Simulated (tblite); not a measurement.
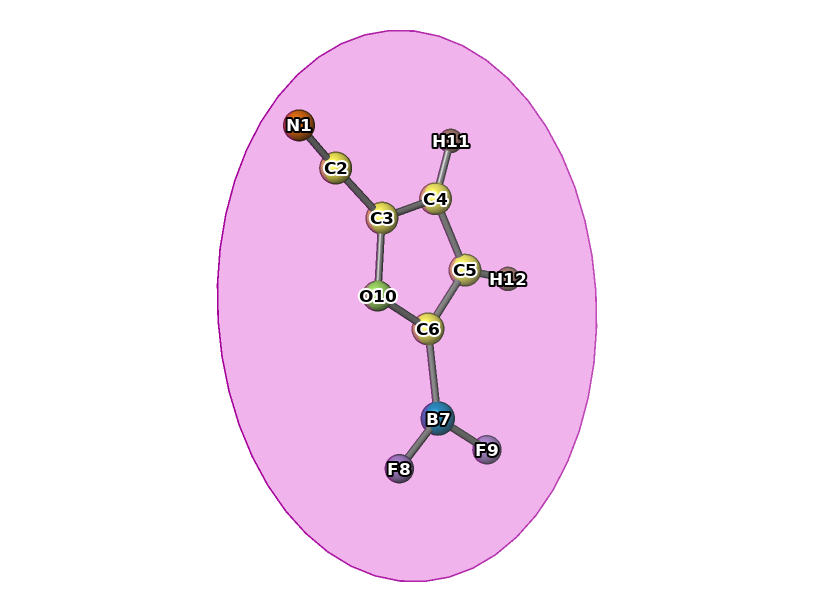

A disc through the centre of mass is drawn in. Depth is shown by fading: the farther an atom, the more it takes the colour of the background. Computed geometry: GFN2-xTB optimisation. A GFN2-xTB frequency run at this geometry shows a minimum.

### Is the plane of the disc a mirror plane of the structure?

Yes. The reflection leaves N1, C2, C3, C4, C5, C6, B7, F8, F9, O10, H11, H12 in place. The point group is Cs.

Timing: the GFN2-xTB harmonic vibrations run behind this (12 atoms in its input) needed 0.53 s of wall time on one thread of Arm Neoverse N1, with a peak memory of 0.18 GiB. The host was shared, so the time is rough.
